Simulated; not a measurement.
# V/MgO/Au: conductance against the thickness of the layer, part 4 of 7

Wanted: T(E), the conductance and its decay constant for V/MgO/Au. The lower electrode is V bcc(001), the upper one Au fcc(001); the barrier is MgO rock salt(001) (non-polar). In the first transport cell, after relaxation, the nearest pair of electrode and barrier is V–O at 2.01 Å, along the normal, at the lower face and Au–Mg at 3.04 Å, along the normal, at the upper one. All share a net of side 3.005 Å, which strains the lower electrode by +0.8 %, the upper one by +2.2 % and the barrier by +0.0 %, against typed lattice constants near PBE's. The first steps treat the bulk electrodes alone.

PBE DFT, plane waves, PAW files (the session's first sound run).

So far. Step 4 (Relaxing the interfaces): The largest force component on a free atom ends at 0.022 eV/Å. At one or more of this run's solves the program warned of density in the dipole ramp over its bound, where dipole, forces and levels can be off.

**5. The open system: T(E)**

This step: PBE DFT, plane waves, PAW files; ballistic transmission by layer matching between semi-infinite leads.

System of this step: V/MgO/Au. The cell holds 27 atoms: 11 V, 4 O, 4 Mg and 8 Au. Cell: a = 3.005 Å, b = 3.005 Å, c = 54.510 Å, α = 90.0°, β = 90.0°, γ = 90.0°. Regions: left electrode, 11 atoms (11 V); barrier, 8 atoms (4 O and 4 Mg); right electrode, 8 atoms (8 Au). Vacuum lies along c.

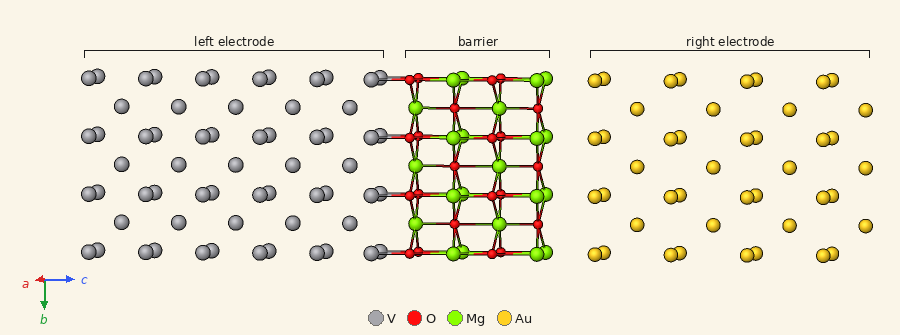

The cell of this step (vanadium grey, oxygen red, magnesium green, gold yellow). 1×3×1 cells are drawn. Some periodic images of atoms are drawn too.

The relaxed core is set between ideal electrode layers (this cell holds 4 atomic planes between the electrodes; where that differs from the relaxed slab, whole periods were copied in or cut out without a new relaxation), which the solver continues as semi-infinite leads. A wide energy window on a coarse mesh (12×12) shows where the Fermi level lies against the barrier's bands; the projected density of states shows how far the metals' states reach in.

File input.yaml:

```yaml
crystal:
  lattice:
    - [3.005, 0.0, 0.0]
    - [0.0, 3.005, 0.0]
    - [0.0, 0.0, 54.5104628866]
  atoms:
    - { symbol: V, position: [0.0, 0.0, 0.1284157138] }
    - { symbol: V, position: [0.5, 0.5, 0.1558608516] }
    - { symbol: V, position: [0.0, 0.0, 0.1833059894] }
    - { symbol: V, position: [0.5, 0.5, 0.2107511273] }
    - { symbol: V, position: [0.0, 0.0, 0.2381962651] }
    - { symbol: V, position: [0.5, 0.5, 0.2656414029] }
    - { symbol: V, position: [0.0, 0.0, 0.2930865408] }
    - { symbol: V, position: [0.5, 0.5, 0.3205316786] }
    - { symbol: V, position: [0.0, 0.0, 0.3479768164] }
    - { symbol: V, position: [0.5, 0.5, 0.3754219543] }
    - { symbol: V, position: [0.0, 0.0, 0.4001732596] }
    - { symbol: O, position: [0.0, 0.0, 0.4371155269] }
    - { symbol: Mg, position: [0.5, 0.5, 0.438678874] }
    - { symbol: O, position: [0.5, 0.5, 0.4762050464] }
    - { symbol: Mg, position: [0.0, 0.0, 0.4791491501] }
    - { symbol: O, position: [0.0, 0.0, 0.5163743752] }
    - { symbol: Mg, position: [0.5, 0.5, 0.51909749] }
    - { symbol: O, position: [0.5, 0.5, 0.5563886348] }
    - { symbol: Mg, position: [0.0, 0.0, 0.5594500139] }
    - { symbol: Au, position: [0.0, 0.0, 0.6152983849] }
    - { symbol: Au, position: [0.5, 0.5, 0.6517472893] }
    - { symbol: Au, position: [0.0, 0.0, 0.6883867888] }
    - { symbol: Au, position: [0.5, 0.5, 0.7250262883] }
    - { symbol: Au, position: [0.0, 0.0, 0.7616657878] }
    - { symbol: Au, position: [0.5, 0.5, 0.7983052872] }
    - { symbol: Au, position: [0.0, 0.0, 0.8349447867] }
    - { symbol: Au, position: [0.5, 0.5, 0.8715842862] }
kpoints:
  mp_grid: { grid: [10, 10, 1] }
scf:
  occupations: { method: fermi_dirac, width: 0.1 }
  max_iter: 150
hamiltonian:
  xc: pbe
output:
  transmission:
    kmesh: [12, 12]
    e_range: [-3, 3]
    de: 0.1
    leads: [[4, 5], [23, 24]]
  dos: { projected: true, e_range: [-6, 5], de: 0.05 }
  write_potential: true
  write_density: true
  volumetric_format: npy
  elf: true
```

Command:

```console
> dft run input.yaml --threads 4 --pin off --max-ram 12288MiB --backend cpu --events-out ev --progress --plain --runs-dir out
```

Numbers of over 12 decimals in the logs are rounded to 6 here.

What it wrote:

```text
[...]
Crystal: 27 atoms, lattice volume = 492.231 Å³
Basis set: ecut = 420 eV, 9431 PW (Γ)
Bands: 216, of which v1, the nominal top of the filled ones, is band 180 counted from 1 (179 counted from 0)
Symmetry: 8 space group operations
[...]
k-points: 21 of 100
[...]
SCF iter   1: F=—  HF=-147204.989915 eV  |F-HF|=—  |Δ(HF+E_count)|=         —  Δρ=2.33e-2  dr2=1.16e2  ethr=1.77e-3  ⟨swp⟩=6.5  Hψ=16259  notcnv=0  defer=2
[...]
SCF iter  11: F=-147204.437804 eV  HF=-147204.437804 eV  |F-HF|=4.73e-8  |Δ(HF+E_count)|=   5.09e-9  Δρ=2.58e-6  dr2=7.74e-8  ethr=2.79e-11  ⟨swp⟩=9.1  Hψ=15000  notcnv=0
SCF 1 converged in 11 iterations: F = -147204.437804 eV  dr2 = 7.74e-8
[...]
transmission: 129 of 1288 steps passed
transmission: 259 of 1288 steps passed
[...]
transmission: 1288 of 1288 steps passed
WARN: The output density's exchange-correlation potential varies sharply where the density is thin. Do not read a vacuum level from v_tot or v_xc, or from such a field of the output density. On a cell that repeats whose density bears no net charge and no dipole along the vacuum's axis use v_es (v_loc + v_h of the components); under efield.dipole_correction with no amplitude use v_es + v_field, which holds any externa [...]
SCF converged after 11 iterations
Free energy (F): -147204.437804 eV
[...]
Internal energy: -147203.756419 eV  (E = F + TS)
E sigma→0 (E₀):  -147204.097111 eV
Entropy (-TS):   -0.681385 eV (-25.236 meV/atom)
Fermi energy:    11.185650 eV
[...]
--- Band table (eV; the first three rows and the last of 21) ---
  k-point 0: bands = [... 176 lower, 11.4862, 11.5525, 11.5525, 11.5725, 11.5725, 11.5846, 11.5846, 11.6127, ... 32 higher]
  k-point 1: bands = [... 176 lower, 11.2722, 11.3350, 11.3503, 11.4467, 11.4532, 11.5288, 11.5445, 11.6481, ... 32 higher]
  k-point 2: bands = [... 176 lower, 11.0121, 11.1500, 11.1666, 11.2124, 11.3048, 11.4664, 11.4823, 11.6200, ... 32 higher]
  k-point 20: bands = [... 176 lower, 11.4722, 12.1980, 12.1980, 12.4926, 12.4926, 12.7603, 13.2868, 13.2868, ... 32 higher]
--- Transmission ---
  basis      : 81 plane waves across, 46 finite elements along
  points     : 28, standing for a mesh of 12 x 12
  energies   : 61 from -3.000000 to 3.000000 eV about the Fermi level, 0.100000 eV apart; the leads are filled to 0.000000 eV, and channels, transmission and decay are at 0.000000 eV
  crystal 0  : V1, at the sites [4, 5], period 1.4960 Å, over 14.96 Å; its Hamiltonian steps by up to 16.5 meV
    offset         : up to 0.0000 Å between an atom of the period and one for which it stands
    channels       : 2.409722e0 a spin
    conductance    : none, the energies end too early or step too widely for 300 K: set another output.transmission.e_range or a lower de, or, where they end at an eighth of basis.ecutwfc, a higher one
    slowest decay  : 0.1108 /Å at (0.4167, 0.2500)
  crystal 1  : Au1, at the sites [23, 24], period 1.9972 Å, over 13.98 Å; its Hamiltonian steps by up to 12.0 meV
[...]
channels       : 1.006944e0 a spin
[...]
slowest decay  : 0.0950 /Å at (0.5000, 0.3333)
  junction   : crystal 0 to crystal 1, 14.43 to 39.82 Å
    transmission   : 1.643822e-5 a spin
[...]
```

Elapsed: 3.6 min, on 4 threads of Arm Neoverse V2, shared host; peak memory 3.8 GiB; 14 min of CPU time.

The column dr2 measures how far the density is from self-consistency, as an energy; F and HF (Harris–Foulkes) agree once it is small.

This run has no spin polarisation although its electron count is odd.

This step gave:

```yaml
free_energy: -147204.4378 eV
fermi_energy: 11.19 eV
level_to_which_the_leads_are_filled: 0 eV from the Fermi level
transmission_at_the_fermi_level_a_spin_zone_mean: 1.64e-5
channels_of_the_lower_lead: 2.410
channels_of_the_upper_lead: 1.007
potential_step_in_the_lower_lead: 16.5 meV
potential_step_in_the_upper_lead: 12 meV
```

One spin. The transmission, zone mean by energy, zero at the Fermi level:

```csv
energy (eV),"transmission, zone mean"
-3.0000,0.0118
-2.8000,0.00900
-2.7000,0.0197
-2.5000,0.0105
-2.3000,0.00425
-2.0000,8.9e-5
-1.8000,3.6e-5
-1.5000,1.7e-5
-1.3000,1.1e-5
-1.0000,2.1e-5
-0.8000,2.0e-5
-0.5000,1.6e-5
-0.3000,8.8e-6
0.0000,1.6e-5
0.2000,4.1e-5
0.5000,1.7e-5
0.7000,6.7e-6
1.0000,1.5e-4
1.2000,2.4e-4
1.5000,6.6e-4
1.7000,0.00158
2.0000,0.0212
2.1000,0.0299
2.2000,0.0277
2.5000,0.0108
2.7000,0.0263
3.0000,0.00567
```

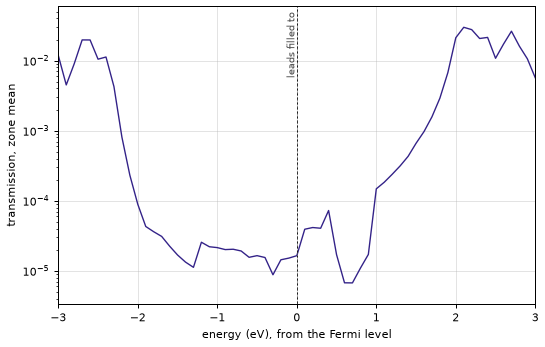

Transmission, zone mean, plotted against energy.

One spin. The open channels, zone mean by energy, zero at the Fermi level:

```csv
energy (eV),lower lead,upper lead
-3.000,0.993,2.31
-2.500,1.59,2.28
-2.000,1.22,2.32
-1.500,0.771,0.799
-1.000,1.97,0.812
-0.500,2.30,0.896
0.000,2.41,1.01
0.500,1.15,1.01
1.000,1.01,1.16
1.500,1.54,1.05
2.000,2.64,1.15
2.500,2.29,1.07
3.000,2.25,1.35
```

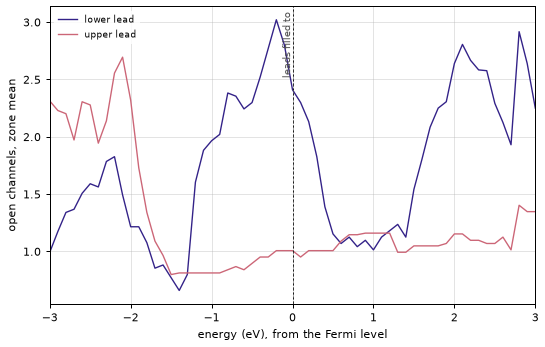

Open channels, zone mean, plotted against energy.

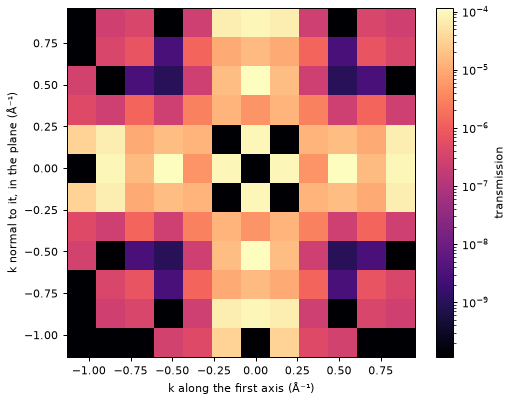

Transmission over k1 and k2. At 0.0000 eV from the Fermi level; zeros and values more than six decades under the largest are shown at that floor.

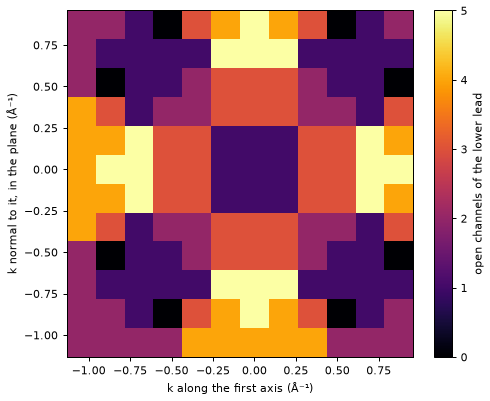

Open channels of the lower lead over k1 and k2. At 0.0000 eV from the Fermi level.

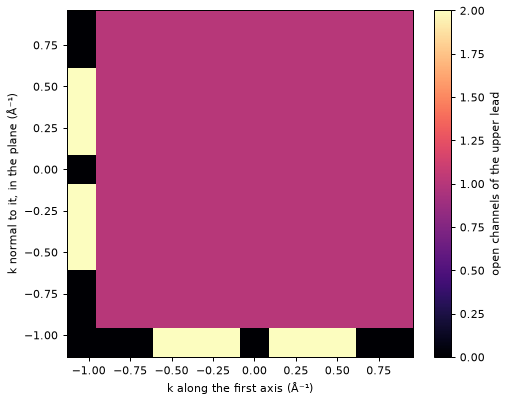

Open channels of the upper lead over k1 and k2. At 0.0000 eV from the Fermi level.

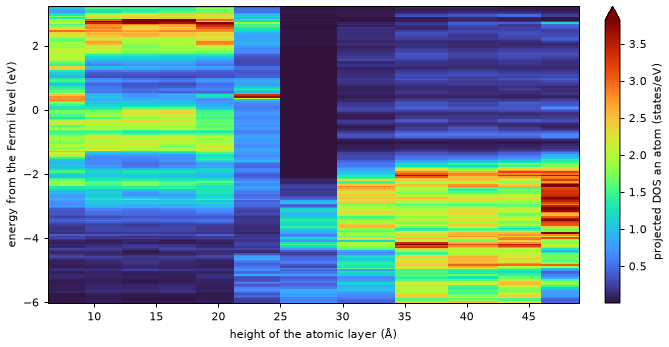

Projected DOS an atom over height of the atomic layer and energy from the Fermi level. Layers: V V V V V V V V V V V MgO MgO MgO MgO Au Au Au Au Au Au Au Au; projections on atoms miss part of the total, and the computed bands can run out at the top of the range; a column is the mean of 2 neighbouring layers, the last of those left over.

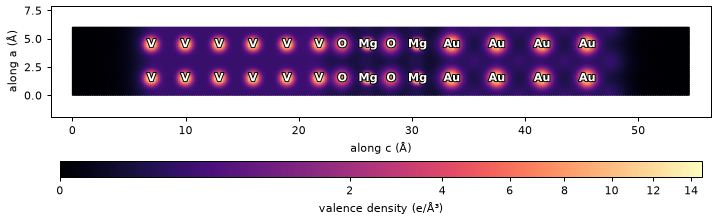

Valence density in the ca plane at fractional y = 0.000, with atoms of V and O and Mg and Au within 0.2 Å of it. It is the smooth field of the valence electrons, not physical close to the nuclei. The map starts off the cell's origin, so that atoms lie inside it. The colour scale is stretched toward low values.

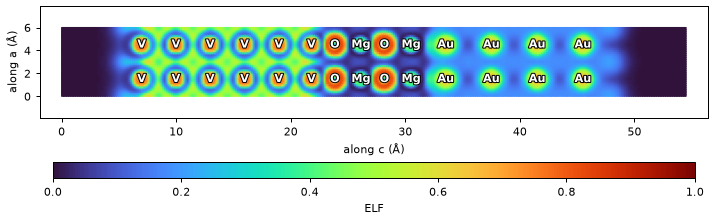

ELF in the ca plane at fractional y = 0.000, with atoms of V and O and Mg and Au within 0.2 Å of it. It is the smooth field of the valence electrons, not physical close to the nuclei. The map starts off the cell's origin, so that atoms lie inside it.

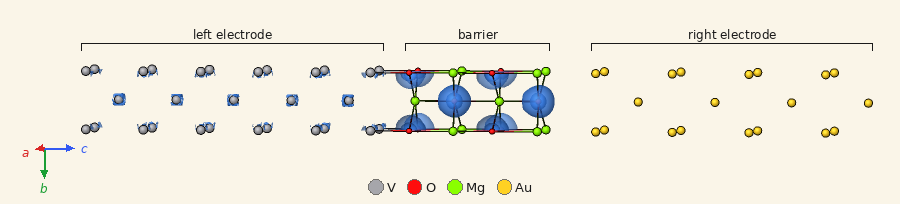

Surface of ELF = 0.76.

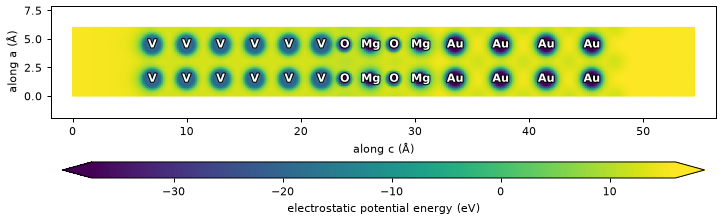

Electrostatic potential energy in the ca plane at fractional y = 0.000, with atoms of V and O and Mg and Au within 0.2 Å of it. With pseudopotentials it is smooth inside the atoms' cores, unlike the true potential. The map starts off the cell's origin, so that atoms lie inside it.

At the Fermi level the transmission is 1.6e-5, as a zone mean for one spin on this coarse mesh. At the Fermi level the layers of this cell's barrier hold from 0.0014 to 0.053 states an eV and atom. In the worse lead the potential repeats within 16 meV, which the program lets pass.

(Part 4 of 7 ends here.)

[Logs are printed without paths, hosts, clocks, repeated set-up lines and the standing remarks that a program may print on its own settings, such as how far it seeks lower states.]

[Hosts, paths, dates, database ids (printed as entryN), source tags and the programs' standing remarks are cut or masked in the printed files.]
